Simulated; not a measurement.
Input of the run:

```
crystal:
  lattice:
    - [4.7427186451, 0.0, 0.0]
    - [0.0, 4.7427186451, 0.0]
    - [0.0, 0.0, 28.8275254535]
  atoms:
    - { symbol: Pb, position: [1.0, 0.0, 0.2601680124] }
    - { symbol: Cl, position: [1.0, 0.5, 0.311305888] }
    - { symbol: Cl, position: [0.5, 1.0, 0.2090301368] }
  periodic: [true, true, false]
basis:
  ecutwfc: 420
kpoints:
  mp_grid: { grid: [6, 6, 1] }
  band_path:
    path: [[0.0, 0.0, 0.0], [0.0, 0.5, 0.0], [0.5, 0.5, 0.0], [0.0, 0.0, 0.0]]
    npoints: 14
hamiltonian:
  xc: pbe
scf:
  occupations: { method: gaussian, width: 0.02 }
  n_extra_bands: 7
output:
  forces: true
  stress: true
  eigenvalues: true
  populations: true
  dos: { projected: true, de: 0.02, nscf_kmesh: { grid: [9, 9, 1] } }
  bader: true
  write_density: true
  write_potential: true
  elf: true
  volumetric_format: npy
```

Command:
```bash
dft run input.yaml --threads 1 --pin off --max-ram 2560MiB --backend cpu --events-out ev --progress --plain --runs-dir out
```

Predict the main features of the band structure. The path is Γ–X–M–Γ.

The bands leave a gap. The gap along this path is 2.43 eV and indirect, from the valence-band top at M to the conduction-band bottom at Γ; the smallest direct gap is 3.30 eV, at Γ. The top valence level at M is a single band, not degenerate (spin aside). The top valence band spans 0.9 eV and the lowest conduction band 1.6 eV. The direct gaps are 3.73 eV at M, 3.30 eV at Γ and 4.75 eV at X.

The structure is an invented one, so it need not be a known or stable phase. Spin-orbit coupling is left out, which matters for Pb.

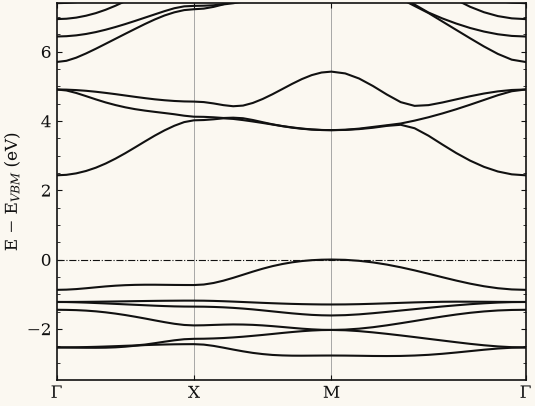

Band structure. Energies are counted from the top of the valence band.

Cost: the PBE single point behind this (3 atoms in its input) needed 2.1 min (wall time) on one thread of Arm Neoverse N1, with a peak memory of 0.74 GiB. The host was shared with other jobs. The program was a development build.
